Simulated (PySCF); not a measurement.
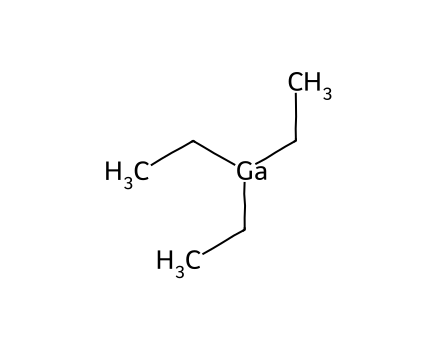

A structural formula.

Give its SMILES.

C[CH2][Ga]([CH2]C)[CH2]C

Give the formula, hydrogens included.

C6H15Ga.

More results for the same structure follow; atom numbers are the same in all pictures, views and colours differ. Computed geometry: PBE0-D3(BJ)/def2-SVP optimisation. No frequency run is at hand to confirm it as a minimum.

**Shape**

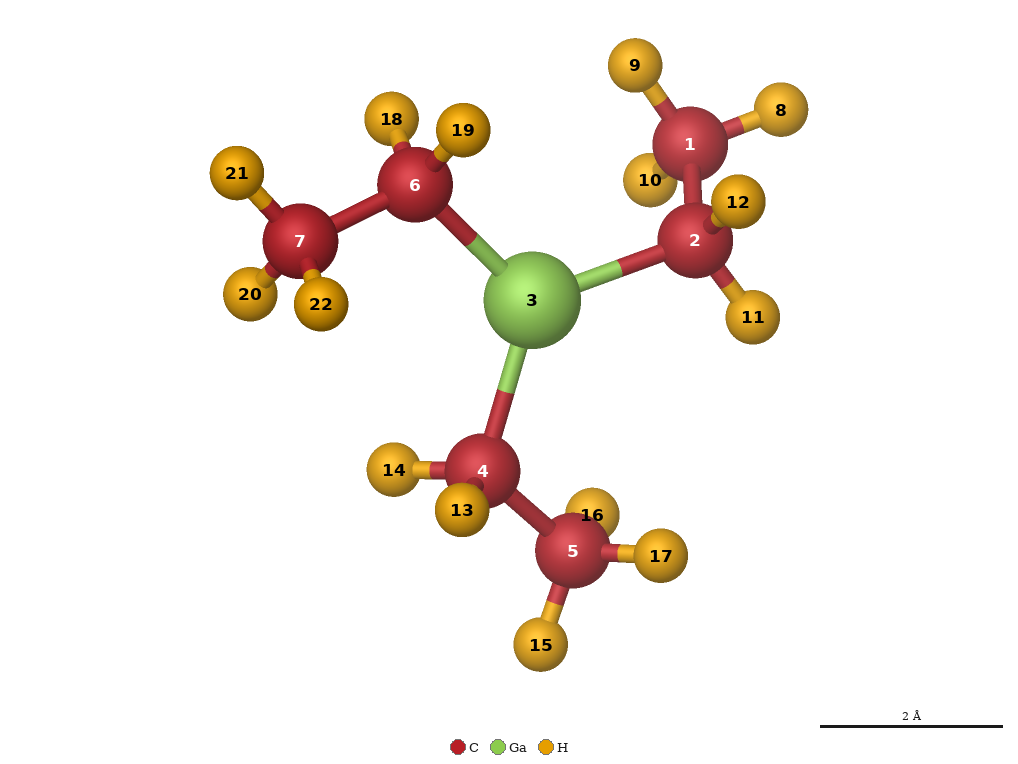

No frequency run is at hand to confirm it as a minimum.

List the bonds and their lengths. Leave out bonds to hydrogen.

```tsv
bond	length (Å)
C1–C2	1.530
C2–Ga3	1.988
Ga3–C4	1.985
Ga3–C6	1.986
C4–C5	1.524
C6–C7	1.525
```

**Electronic properties**

No frequency run is at hand to confirm it as a minimum. Method: PBE0/pcSseg-1 in dimethylsulfoxide (IEF-PCM) (PySCF 2.14.0).

Predict the main results.

- dipole moment: 0.11 D
- HOMO energy (Kohn–Sham orbital): −6.72 eV
- LUMO energy (Kohn–Sham orbital): −0.26 eV
- HOMO–LUMO gap: 6.46 eV

**NMR shielding**

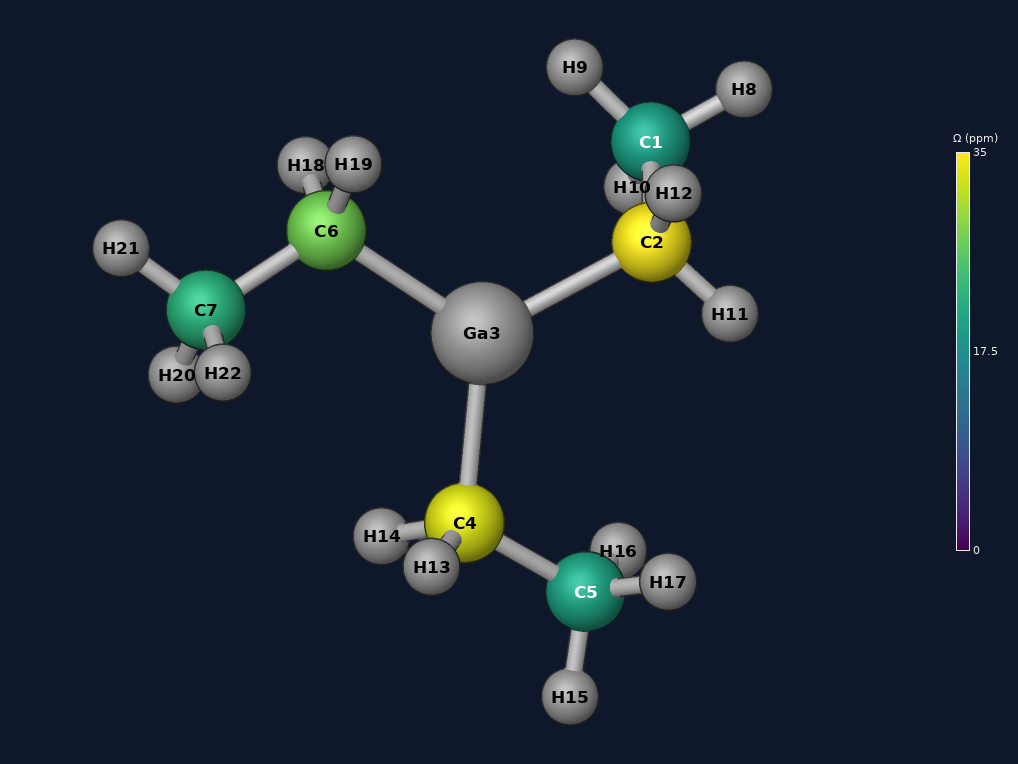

The C atoms are coloured by the span of their shielding tensor. No frequency run is at hand to confirm it as a minimum. Method: GIAO PBE0/pcSseg-1 NMR shielding, non-relativistic, IEF-PCM chloroform (PySCF 2.14.0). Principal shieldings σ11 ≤ σ22 ≤ σ33, span Ω = σ33 − σ11, skew κ = 3(σiso − σ22)/Ω.

Give the shielding tensors of the C atoms.

```csv
atom,σ11,σ22,σ33,σiso,Ω,κ
C1,166.6,172.1,186.7,175.1,20.0,0.45
C2,161.0,177.1,195.5,177.9,34.6,0.06
C4,154.8,183.1,187.9,175.2,33.2,−0.71
C5,165.2,168.7,185.9,173.3,20.7,0.66
C6,158.1,180.0,185.7,174.6,27.6,−0.59
C7,164.2,169.0,186.6,173.3,22.4,0.57
```

Shieldings and span in ppm.

**Charges**

The questions are on Mulliken charges. No frequency run is at hand to confirm it as a minimum. Level of theory: PBE0/pcSseg-1 in chloroform (IEF-PCM) (PySCF 2.14.0).

Give the Mulliken charges atom by atom.

```
atom  value (e)
  C1      −0.31
  C2      −0.64
 Ga3       1.03
  C4      −0.67
  C5      −0.27
  C6      −0.68
  C7      −0.27
  H8       0.12
  H9       0.12
 H10       0.11
 H11       0.12
 H12       0.13
 H13       0.14
 H14       0.13
 H15       0.11
 H16       0.11
 H17       0.11
 H18       0.14
 H19       0.13
 H20       0.11
 H21       0.11
 H22       0.11
```

**Quadrupole coupling**

No frequency run is at hand to confirm it as a minimum. Electric field gradients from the ground-state density, PBE0/pcSseg-1 in chloroform (IEF-PCM) (PySCF 2.14.0), non-relativistic apart from any core potentials.

Give the largest field-gradient component, the quadrupole coupling constant and the asymmetry for 69Ga at Ga3 (Q = 171 mb), 2H at H8 (Q = 2.86 mb), 2H at H9 (Q = 2.86 mb).

```tsv
atom	V_zz (a.u.)	e²qQ/h (MHz)	η
Ga3	4.107	165.0	0.01
H8	0.290	0.195	0.02
H9	0.289	0.194	0.02
```

Mulliken values depend strongly on the basis set and can even reverse the polarity of a bond.

Wall time of the runs with 22 atoms in the input: PBE0/pcSseg-1 NMR shielding (2 runs), 2 to 2.3 min each; PBE0-D3(BJ)/def2-SVP geometry optimisation, 5.4 min. They ran on one thread (processor not recorded). This isn't a like-for-like benchmark.
